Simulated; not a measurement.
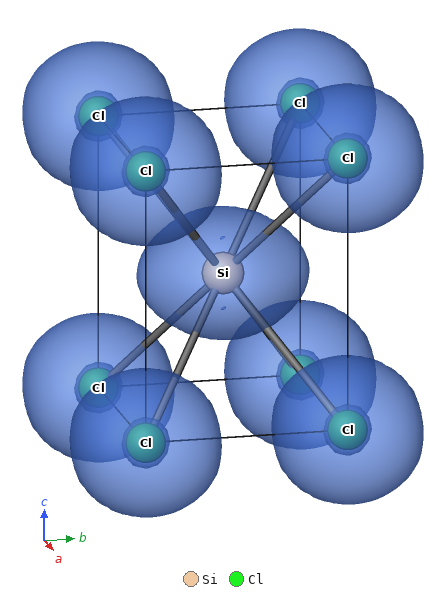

Figure. SiCl. Isosurface of the electron localisation function at 0.65 (blue), seen slightly off an axis. Core shells and regions of very low density are left out. Sticks mark near contacts.

Space group P4/mmm; started from the CuAu (L1_0)_123 prototype, which need not be the ambient phase; computed without spin polarisation.

Computed with DFT PBE, scalar-relativistic, plane waves, PAW.

```
Si Cl
1.0
     3.06014    0.00000    0.00000
     0.00000    3.06014    0.00000
     0.00000    0.00000    4.16541
Si Cl
1 1
Cartesian
  1.5301 1.5301 2.0827
  0.0000 0.0000 0.0000
```

Where are the electrons localised?

At this value the surface marks out one region wrapped around Cl (its valence shell) and one region wrapped around Si (its valence shell), counted in one cell of 2 atoms. Regions shared between cells count once.

Values along some short contacts:
Si–Cl (3.00 Å): the ELF is about 0.20 at the midpoint (no localised pair shows between them). Si–Si (3.06 Å): the ELF peaks at about 0.90 in the valence shell of Si, 0.9 Å from its nucleus, and drops to about 0.55 between the two atoms.

The PBE cell relaxation behind this (2 atoms in its input) took 45 s of wall time on one thread of Intel Xeon 6975P-C (Granite Rapids), with a peak memory of 0.52 GiB. Launch command: `dft run input.yaml --threads 1 --pin off --max-ram 2560MiB --backend cpu --events-out ev --progress --plain --runs-dir out`. The host was shared, so the time is rough. The program was a development build.
